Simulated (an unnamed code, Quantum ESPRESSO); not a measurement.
**Nb (Im-3m): electron–phonon coupling with Quantum ESPRESSO**

Aim: mode couplings and λ of Nb (Im-3m) by double-delta sums in Quantum ESPRESSO.

Calculated with the unnamed code and Quantum ESPRESSO 7.5; DFT PBE, scalar-relativistic, plane waves, PAW, in the first sound run; inputs show where later runs differ.

## 1. Starting point

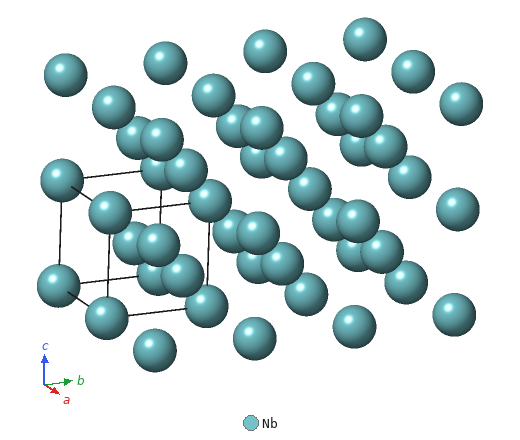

The starting structure, seen slightly off an axis (niobium teal). 2×3×2 cells are drawn. This picture shows the conventional cell, with its axes. Some periodic images of atoms are drawn too.

## 2. Relaxation

The structure is brought to rest under this functional.

Input file input.yaml:

```yaml
crystal:
  lattice:
    - [-1.66395, 1.66395, 1.66395]
    - [1.66395, -1.66395, 1.66395]
    - [1.66395, 1.66395, -1.66395]
  atoms:
    - { symbol: Nb, position: [0.0, 0.0, 0.0] }
kpoints:
  mp_grid: { grid: [12, 12, 12] }
hamiltonian:
  xc: pbe
scf:
  occupations: { method: gaussian, width: 0.1 }
output:
  forces: true
  stress: true
  eigenvalues: true
relax:
  adjacent_minimum: "off"
  f_tol: 0.005
  max_steps: 80
  cell: { stress_tol: 0.05 }
```

Started as:

```bash
> dft run input.yaml --threads 4 --pin off --max-ram 8192MiB --backend cpu --events-out ev --progress --plain --runs-dir out
```

Numbers of over 12 decimals in the logs are rounded to 6 here.

Log:

```text
[the first part of the log is left out]
  E_local      = -696.784947  (includes V_loc(G=0)·N_el)
  E_nonlocal   = 119.895321
  E_hartree    = 216.879003
  E_xc         = -175.684766
  E_vxc        = -213.145347  (∫ρ·V_xc dr)
  E_paw        = -3073.412895  (= ΣΔE_a)
  E_vpaw       = -107.675315  (= ΣTr[D̂ρ^β])
  E_aug_tail   = 0.000006  (compensation charges beyond the density's cutoff)
  E_ewald      = -1338.173795
  E_smearing   = -0.005052  (= −TS)
  E_closure    = -0.000000  (closes the sum)
  Σ components = -4552.298478   (vs F -4552.298478, Δ=0.00e0)
--- Forces (eV/Å), atoms counted from 1 ---
  atom   1  Nb    -0.00000000     0.00000000     0.00000000
  max |Σ_I F_I| component: 1.09e-31 eV/Å
--- Stress (GPa, compression-positive) ---
        0.003936      -0.000000       0.000000
        0.000000       0.003936      -0.000000
       -0.000000       0.000000       0.003936
  P = ⅓ Tr σ = 0.0039 GPa (0.039 kbar)
--- Band table (eV; the first three rows and the last of 72) ---
  k-point 0: bands = ["-36.6892", "-12.0135", "-12.0135", "-12.0135", "11.7585", "18.0219", "18.0219", "18.0219", "20.9117", "20.9117", "31.7769"]
  k-point 1: bands = ["-36.6734", "-12.1096", "-12.0428", "-12.0143", "12.0404", "17.8496", "17.9761", "18.2936", "20.6616", "20.9136", "32.0000"]
  k-point 2: bands = ["-36.6299", "-12.3667", "-12.1219", "-12.0164", "12.7954", "17.4164", "17.7629", "19.0856", "20.3334", "20.9472", "32.3538"]
  k-point 71: bands = ["-36.2791", "-12.9269", "-12.9269", "-12.9269", "13.9660", "13.9660", "23.2204", "23.2204", "23.2204", "26.6766", "26.6766"]
--- Relaxed structure (4 steps of the walk, 3 accepted, 1 SCFs on fresh bases) ---
  F+E_penalty+E_count = -4552.29847826 eV   max|allowed force component| = 0.000e0 eV/Å   (the final SCF, on the basis selected at the relaxed cell)
  cell:  # Å, volume = 18.1171 Å³
    - [-1.654535, 1.654535, 1.654535]
    - [1.654535, -1.654535, 1.654535]
    - [1.654535, 1.654535, -1.654535]
  atoms:
    - { symbol: Nb, position: [0.0, 0.0, 0.0] }
```

Elapsed: 2.4 s, on 4 threads of Intel Xeon Platinum 8175M at 2.50GHz (Skylake/Cascade Lake), shared host; peak memory 0.36 GiB.

Relaxation path:

```csv
step,energy less that of the first step (eV),largest force component (eV/Å),pressure (GPa),volume (Å³)
1,0.0000,0.0000,-2.90,18.43
2,0.0141,0.0000,7.79,17.39
3,-0.0029,0.0000,-0.17,18.13
4,-0.0029,0.0000,0.00,18.12
5,-0.0028,0.0000,0.00,18.12
```

The log counts 1 steps on a newly chosen plane-wave basis, not all of them marked here; energy and pressure can jump at such steps. Relaxation step 2 was tried and not accepted.

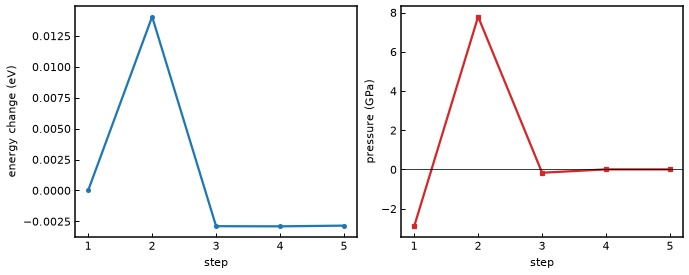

Energy and pressure along the relaxation.

```csv
"conventional cell, symmetrised",before,after,change
a (Å),3.328,3.309,-0.6 %
b (Å),3.328,3.309,-0.6 %
c (Å),3.328,3.309,-0.6 %
volume (Å³/atom),18.43,18.12,-1.7 %
```

The relaxed structure:

```
Nb
1.0
    -1.65453    1.65453    1.65453
     1.65453   -1.65453    1.65453
     1.65453    1.65453   -1.65453
Nb
1
Direct
  0.00000 0.00000 0.00000
```

Numbers from this step:

```
pressure          : 0.003936 GPa
volume per atom   : 18.12 Å³
metallic on mesh  : yes
gap on the k-mesh : 0 eV
```

The largest force is now zero by symmetry and the largest stress component 0.0039 GPa.

## 3. Second program, ground state

ph.x needs a tightly converged ground state on the same k mesh; the cell is that of the step before.

This step: DFT PBE, scalar-relativistic, plane waves, GBRV ultrasoft pseudopotentials (Quantum ESPRESSO 7.5).

Input file pw.in:

```
&control
   calculation = 'scf'
   prefix = 'x'
   outdir = './tmp'
   pseudo_dir = './pseudo'
   tprnfor = .true.
   tstress = .true.
/
&system
   ibrav = 0
   nat = 1
   ntyp = 1
   ecutwfc = 45.0
   ecutrho = 360.0
   occupations = 'smearing'
   smearing = 'fd'
   degauss = 0.00734986
   nbnd = 14
/
&electrons
   conv_thr = 1.0d-11
   mixing_beta = 0.5
/
ATOMIC_SPECIES
 Nb     92.9064  Nb.upf
CELL_PARAMETERS angstrom
    -1.654534806    1.654534806    1.654534806
     1.654534806   -1.654534806    1.654534806
     1.654534806    1.654534806   -1.654534806
ATOMIC_POSITIONS crystal
 Nb     0.000000000   0.000000000   0.000000000
K_POINTS automatic
 12 12 12 0 0 0
```

Started as:

```bash
> OMP_NUM_THREADS=1 mpirun -n 4 pw.x -nk 4 -in pw.in > pw.x.log
```

Log:

```text
Program PWSCF v.7.5

     This program is part of the open-source Quantum ESPRESSO suite
     for quantum simulation of materials; please cite
         "P. Giannozzi et al., J. Phys.:Condens. Matter 21 395502 (2009);
         "P. Giannozzi et al., J. Phys.:Condens. Matter 29 465901 (2017);
         "P. Giannozzi et al., J. Chem. Phys. 152 154105 (2020);
     in publications or presentations arising from this work. More details at

     Message from routine setup:
     using ibrav=0 with symmetry is DISCOURAGED, use correct ibrav instead

     G-vector sticks info
     --------------------
     sticks:   dense  smooth     PW     G-vecs:    dense   smooth      PW
     Sum         797     399    159                14171     5017    1253

     Using Slab Decomposition

     bravais-lattice index     =            0
     lattice parameter (alat)  =       5.4155  a.u.
     unit-cell volume          =     122.2600 (a.u.)^3
     number of atoms/cell      =            1
     number of atomic types    =            1
     number of electrons       =        13.00
     number of Kohn-Sham states=           14
     kinetic-energy cutoff     =      45.0000  Ry
     charge density cutoff     =     360.0000  Ry
     scf convergence threshold =      1.0E-11
     mixing beta               =       0.5000
     number of iterations used =            8  plain     mixing
     Exchange-correlation= SLA  PW   PBE  PBE
                           (   1   4   3   4   0   0   0)

     celldm(1)=   5.415461  celldm(2)=   0.000000  celldm(3)=   0.000000
     celldm(4)=   0.000000  celldm(5)=   0.000000  celldm(6)=   0.000000

     crystal axes: (cart. coord. in units of alat)
               a(1) = (  -0.577350   0.577350   0.577350 )
               a(2) = (   0.577350  -0.577350   0.577350 )
               a(3) = (   0.577350   0.577350  -0.577350 )

     reciprocal axes: (cart. coord. in units 2 pi/alat)
               b(1) = ( -0.000000  0.866025  0.866025 )
               b(2) = (  0.866025 -0.000000  0.866025 )
               b(3) = (  0.866025  0.866025  0.000000 )

     PseudoPot. # 1 for Nb read from file:
     ./pseudo/Nb.upf
     Pseudo is Ultrasoft + core correction, Zval = 13.0
     Using radial grid of  887 points,  6 beta functions with:
                l(1) =   0
                l(2) =   0
                l(3) =   1
                l(4) =   1
                l(5) =   2
                l(6) =   2
     Q(r) pseudized with  6 coefficients,  rinner =    1.000   1.000   1.000
                                                       1.000   1.000

     atomic species   valence    mass     pseudopotential
     Nb               13.00    92.90640     Nb( 1.00)

     48 Sym. Ops., with inversion, found

   Cartesian axes

     site n.     atom                  positions (alat units)
         1        Nb     tau(   1) = (   0.0000000   0.0000000   0.0000000  )

     number of k points=    72  Fermi-Dirac smearing, width (Ry)=  0.0073
                       cart. coord. in units 2pi/alat
        k(    1) = (   0.0000000   0.0000000   0.0000000), wk =   0.0011574
        k(    2) = (   0.0721688   0.0721688   0.0000000), wk =   0.0138889
        k(    3) = (   0.1443376   0.1443376   0.0000000), wk =   0.0138889
        k(    4) = (   0.2165064   0.2165064   0.0000000), wk =   0.0138889
        k(    5) = (   0.2886751   0.2886751   0.0000000), wk =   0.0138889
        k(    6) = (   0.3608439   0.3608439   0.0000000), wk =   0.0138889
        k(    7) = (  -0.4330127  -0.4330127   0.0000000), wk =   0.0069444
        k(    8) = (   0.1443376   0.0721688   0.0721688), wk =   0.0277778
        k(    9) = (   0.2165064   0.1443376   0.0721688), wk =   0.0555556
        k(   10) = (   0.2886751   0.2165064   0.0721688), wk =   0.0555556
        k(   11) = (   0.3608439   0.2886751   0.0721688), wk =   0.0555556
        k(   12) = (   0.4330127   0.3608439   0.0721688), wk =   0.0555556
        k(   13) = (   0.2886751   0.1443376   0.1443376), wk =   0.0277778
        k(   14) = (   0.3608439   0.2165064   0.1443376), wk =   0.0555556
        k(   15) = (   0.4330127   0.2886751   0.1443376), wk =   0.0555556
        k(   16) = (   0.5051815   0.3608439   0.1443376), wk =   0.0277778
[...]
k(   65) = (  -0.7216878  -0.1443376  -0.1443376), wk =   0.0092593
        k(   66) = (  -0.0000000  -0.0000000   0.5773503), wk =   0.0069444
        k(   67) = (   0.0000000  -0.0721688   0.6495191), wk =   0.0277778
        k(   68) = (  -0.8660254  -0.1443376  -0.1443376), wk =   0.0138889
        k(   69) = (  -0.7938566  -0.0721688  -0.1443376), wk =   0.0277778
        k(   70) = (   0.0000000   0.0000000   0.7216878), wk =   0.0069444
        k(   71) = (  -0.8660254  -0.0721688  -0.0721688), wk =   0.0138889
        k(   72) = (  -0.8660254  -0.8660254  -0.8660254), wk =   0.0011574

     Dense  grid:    14171 G-vectors     FFT dimensions: (  36,  36,  36)

     Smooth grid:     5017 G-vectors     FFT dimensions: (  24,  24,  24)

     Initial potential from superposition of free atoms

     starting charge      12.9973, renormalised to      13.0000
     Starting wfcs are   13 randomized atomic wfcs +    1 random wfcs

     Self-consistent Calculation

     iteration #  1     ecut=    45.00 Ry     beta= 0.50
     Davidson diagonalization with overlap
     ethr =  1.00E-02,  avg # of iterations =  4.5

     Threshold (ethr) on eigenvalues was too large:
     Diagonalizing with lowered threshold

     Davidson diagonalization with overlap
     ethr =  6.94E-04,  avg # of iterations =  1.3

     total energy              =    -117.92323851 Ry
     estimated scf accuracy    <       0.09047137 Ry

     iteration #  2     ecut=    45.00 Ry     beta= 0.50
     Davidson diagonalization with overlap
     ethr =  6.96E-04,  avg # of iterations =  1.7

     total energy              =    -117.93481776 Ry
     estimated scf accuracy    <       0.00379459 Ry

     iteration #  3     ecut=    45.00 Ry     beta= 0.50
     Davidson diagonalization with overlap
     ethr =  2.92E-05,  avg # of iterations =  2.4

     total energy              =    -117.93516664 Ry
     estimated scf accuracy    <       0.00043486 Ry

     iteration #  4     ecut=    45.00 Ry     beta= 0.50
     Davidson diagonalization with overlap
     ethr =  3.35E-06,  avg # of iterations =  2.2

     total energy              =    -117.93518247 Ry
     estimated scf accuracy    <       0.00000578 Ry

     iteration #  5     ecut=    45.00 Ry     beta= 0.50
     Davidson diagonalization with overlap
[...]
21.7019  23.5007  29.8461  30.5366  35.4130  39.3874

          k =-0.4330-0.4330 0.0000 (   630 PWs)   bands (ev):

   -36.2765 -13.1715 -12.2605 -11.8523  14.1549  16.2065  20.1029  21.1345
    21.8104  24.1778  29.4293  29.8423  34.4006  38.7184

          k = 0.1443 0.0722 0.0722 (   629 PWs)   bands (ev):

   -36.4719 -12.1122 -11.9016 -11.8639  12.7501  17.8183  17.9186  19.0677
    20.5009  21.1910  32.6470  33.3145  33.5121  39.0083

          k = 0.2165 0.1443 0.0722 (   622 PWs)   bands (ev):

   -36.4202 -12.3976 -11.9970 -11.8755  13.6245  17.3491  17.5994  20.1315
    20.3229  21.3613  32.8523  33.8739  34.6767  38.4235

          k = 0.2887 0.2165 0.0722 (   624 PWs)   bands (ev):

   -36.3600 -12.7120 -12.1174 -11.8811  14.3698  16.8541  17.6113  20.5144
    21.5360  21.6260  31.7641  33.0460  36.4460  38.0429

          k = 0.3608 0.2887 0.0722 (   625 PWs)   bands (ev):

   -36.3073 -12.9749 -12.2216 -11.8851  14.4959  16.4826  18.4223  20.9028
    21.7645  23.1874  30.5092  31.3326  35.7757  38.7442

          k = 0.4330 0.3608 0.0722 (   621 PWs)   bands (ev):

   -36.2766 -13.1232 -12.2812 -11.8874  14.3752  16.2859  19.3506  21.0513
    22.0353  24.3748  29.6982  30.0441  34.3019  38.8516

          k = 0.2887 0.1443 0.1443 (   626 PWs)   bands (ev):

   -36.3682 -12.6416 -12.0923 -11.9216  14.4783  17.0095  17.2108  20.2380
    21.4959  21.7132  32.5068  33.3966  35.3763  37.4571

          k = 0.3608 0.2165 0.1443 (   624 PWs)   bands (ev):

   -36.3156 -12.8594 -12.2317 -11.9431  15.0007  16.6300  17.4264  20.5005
    21.8320  23.2605  31.1161  32.5333  35.2223  36.7120

          k = 0.4330 0.2887 0.1443 (   621 PWs)   bands (ev):

   -36.2767 -13.0069 -12.3477 -11.9526  14.9573  16.4419  18.1442  20.8595
    21.9979  24.8882  29.7523  31.1466  33.9723  38.2308

          k = 0.5052 0.3608 0.1443 (   618 PWs)   bands (ev):

   -36.2625 -13.0588 -12.3919 -11.9555  14.8764  16.3821  18.5333  20.9502
    22.1868  25.6774  28.9888  30.5942  33.5313  38.5814

          k = 0.4330 0.2165 0.2165 (   625 PWs)   bands (ev):

[...]
k =-0.0000-0.0000 0.1443 (   623 PWs)   bands (ev):

[...]
k = 0.0000-0.0722 0.2165 (   625 PWs)   bands (ev):

[...]
k = 0.0000-0.1443 0.2887 (   624 PWs)   bands (ev):

[...]
k = 0.0722-0.0722 0.2887 (   620 PWs)   bands (ev):

[...]
k =-0.0000-0.2165 0.3608 (   627 PWs)   bands (ev):

[...]
k = 0.0722-0.1443 0.3608 (   624 PWs)   bands (ev):

[...]
k = 0.0000-0.2887 0.4330 (   621 PWs)   bands (ev):

[...]
k = 0.0722-0.2165 0.4330 (   625 PWs)   bands (ev):

[...]
k = 0.1443-0.1443 0.4330 (   625 PWs)   bands (ev):

[...]
k =-0.8660-0.3608-0.3608 (   616 PWs)   bands (ev):

[...]
k =-0.7939-0.2887-0.3608 (   618 PWs)   bands (ev):

[...]
k =-0.7217-0.2165-0.3608 (   619 PWs)   bands (ev):

[...]
k =-0.7217-0.2887-0.2887 (   613 PWs)   bands (ev):

[...]
k =-0.6495-0.2165-0.2887 (   621 PWs)   bands (ev):

[...]
k = 0.2887 0.2887 0.2887 (   619 PWs)   bands (ev):

[...]
k = 0.3608 0.3608 0.2887 (   624 PWs)   bands (ev):

[...]
k = 0.4330 0.4330 0.2887 (   622 PWs)   bands (ev):

[...]
k = 0.0000 0.0000 0.2887 (   615 PWs)   bands (ev):

[...]
k = 0.4330 0.3608 0.3608 (   629 PWs)   bands (ev):

[...]
k = 0.0000-0.0722 0.3608 (   617 PWs)   bands (ev):

[...]
k =-0.0000-0.1443 0.4330 (   620 PWs)   bands (ev):

[...]
k = 0.0722-0.0722 0.4330 (   621 PWs)   bands (ev):

[...]
k = 0.0000-0.2165 0.5052 (   624 PWs)   bands (ev):

[...]
k = 0.0722-0.1443 0.5052 (   621 PWs)   bands (ev):

[...]
k =-0.8660-0.2887-0.2887 (   636 PWs)   bands (ev):

[...]
k =-0.7939-0.2165-0.2887 (   624 PWs)   bands (ev):

[...]
k =-0.7217-0.1443-0.2887 (   625 PWs)   bands (ev):

[...]
k =-0.7217-0.2165-0.2165 (   618 PWs)   bands (ev):

[...]
k = 0.4330 0.4330 0.4330 (   604 PWs)   bands (ev):

[...]
k = 0.0000 0.0000 0.4330 (   619 PWs)   bands (ev):

[...]
k =-0.0000-0.0722 0.5052 (   622 PWs)   bands (ev):

[...]
k = 0.0000-0.1443 0.5774 (   626 PWs)   bands (ev):

[...]
k = 0.0722-0.0722 0.5774 (   621 PWs)   bands (ev):

[...]
k =-0.8660-0.2165-0.2165 (   620 PWs)   bands (ev):

[...]
k =-0.7939-0.1443-0.2165 (   624 PWs)   bands (ev):

[...]
k =-0.7217-0.1443-0.1443 (   628 PWs)   bands (ev):

   -36.1667 -12.7907 -12.7907 -12.3646  15.2518  15.2518  18.6399  22.1589
[...]
k =-0.0000-0.0000 0.5774 (   623 PWs)   bands (ev):

   -36.1980 -12.7174 -12.5184 -12.5184  15.3602  15.4968  20.0397  20.0397
[...]
k = 0.0000-0.0722 0.6495 (   634 PWs)   bands (ev):

   -36.1634 -12.8089 -12.6027 -12.5457  14.9127  15.1761  20.3742  20.6063
[...]
k =-0.8660-0.1443-0.1443 (   636 PWs)   bands (ev):

   -36.1507 -12.8600 -12.6333 -12.5371  14.7629  15.0358  20.3855  20.7360
    23.5941  26.5308  28.2735  29.8545  36.5559  37.1962

          k =-0.7939-0.0722-0.1443 (   637 PWs)   bands (ev):

   -36.1409 -12.8059 -12.7165 -12.5613  14.6644  14.7922  20.4784  21.9723
    23.0486  26.5724  28.7143  28.8984  36.8092  37.6350

          k = 0.0000 0.0000 0.7217 (   638 PWs)   bands (ev):

   -36.1314 -12.7552 -12.6891 -12.6891  14.4627  14.6177  21.9013  21.9013
    22.9065  25.5856  28.9955  28.9955  36.3181  38.0198

          k =-0.8660-0.0722-0.0722 (   638 PWs)   bands (ev):

   -36.1196 -12.7811 -12.7204 -12.6950  14.3290  14.3810  22.2627  22.4225
    23.4620  26.8078  27.4563  28.0080  37.0031  37.9501

          k =-0.8660-0.8660-0.8660 (   610 PWs)   bands (ev):

   -36.1081 -12.7518 -12.7518 -12.7518  14.1574  14.1574  23.4146  23.4146
    23.4146  26.8661  26.8661  26.8661  36.3300  38.3513

     the Fermi energy is    17.8493 ev

!    total energy              =    -117.93518501 Ry
     estimated scf accuracy    <          1.8E-12 Ry
     smearing contrib. (-TS)   =      -0.00316647 Ry
     internal energy E=F+TS    =    -117.93201854 Ry

     The total energy is F=E-TS. E is the sum of the following terms:
     one-electron contribution =     -16.14129628 Ry
     hartree contribution      =      15.00220579 Ry
     xc contribution           =     -18.43896822 Ry
     ewald contribution        =     -98.35395984 Ry

     convergence has been achieved in   9 iterations

     Forces acting on atoms (cartesian axes, Ry/au):

     atom    1 type  1   force =     0.00000000    0.00000000    0.00000000

     Total force =     0.000000     Total SCF correction =     0.000000

     Computing stress (Cartesian axis) and pressure

          total   stress  (Ry/bohr**3)                   (kbar)     P=       -3.97
  -0.00002698   0.00000000   0.00000000           -3.97        0.00        0.00
   0.00000000  -0.00002698   0.00000000            0.00       -3.97        0.00
   0.00000000   0.00000000  -0.00002698            0.00        0.00       -3.97

     Writing all to output data dir ./tmp/x.save/ :
     XML data file, charge density, pseudopotentials, collected wavefunctions

   JOB DONE.
```

Hardware: 4 MPI ranks.

Numbers from this step:

```yaml
pressure: -0.397 GPa
```

With these potentials, mesh and smearing the cell is at -0.40 GPa.

(Part 1 of 5 ends here.)

[Logs are printed without paths, hosts, clocks, repeated set-up lines and the standing remarks that a program may print on its own settings, such as how far it seeks lower states.]

[Hosts, paths, dates, database ids (printed as entryN), source tags and the programs' standing remarks are cut or masked in the printed files.]
